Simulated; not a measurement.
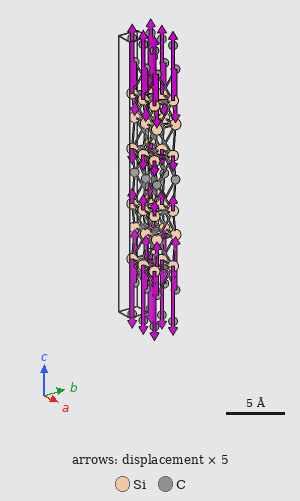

A relaxation of crystalline Si3C2 (a generated structure, set up in P-6m2) (coarse preliminary run). The starting structure is drawn; purple arrows show the displacements (the part carried along by the change of the cell is left out), magnified 5 times.

The picture is a ball-and-stick view of the cell of the calculation, repeated 3 × 2 × 1 with one cell outlined, seen slightly off an axis.

These are results of DFT PBE, scalar-relativistic, plane waves, PAW, not measurements. Settings: plane-wave cutoff 420 eV; k-point mesh 6 × 6 × 1; occupations gaussian; smearing width 0.1 eV; no spin polarisation; cell and atoms relaxed; force threshold 0.04 eV/Å; at most 70 steps.

**Describe the change and its energy.**

The energy falls by 1800 meV per atom in 25 accepted moves (27 points after the start). The largest force component goes from 1.2 to 0.014 eV/Å. The pressure goes from −11.42 to 0.19 GPa. The SCF was repeated twice at an unchanged geometry on a basis and grid sized afresh for the cell, which shifted the energy by 11.5 meV per atom at most. The largest moves relative to the cell, 1.24 Å, are those of Si atoms. By element the largest moves are Si 1.24 Å, C 0.96 Å. The drawn cell changes as follows: a = b 2.593 → 3.000 Å (+15.7 %), c 24.454 → 15.223 Å (−37.7 %); the volume changes by −16.7 %. Among the contacts that change: C–Si 4.891 → 1.802 Å, C–Si 4.891 → 1.879 Å, Si–Si 4.891 → 2.464 Å, C–Si 2.867 → 1.862 Å. New near contacts form: C–Si (4.89 → 1.80 Å), C–Si (4.89 → 1.88 Å). The space group stays P-6m2 (No. 187). The run took 2 min on 1 thread of Intel(R) Xeon(R) Processor @ 2.70GHz (shared host), peak memory 0.39 GiB.

Limits of the set-up: the k-point mesh may be coarse for a cell with partly filled bands.
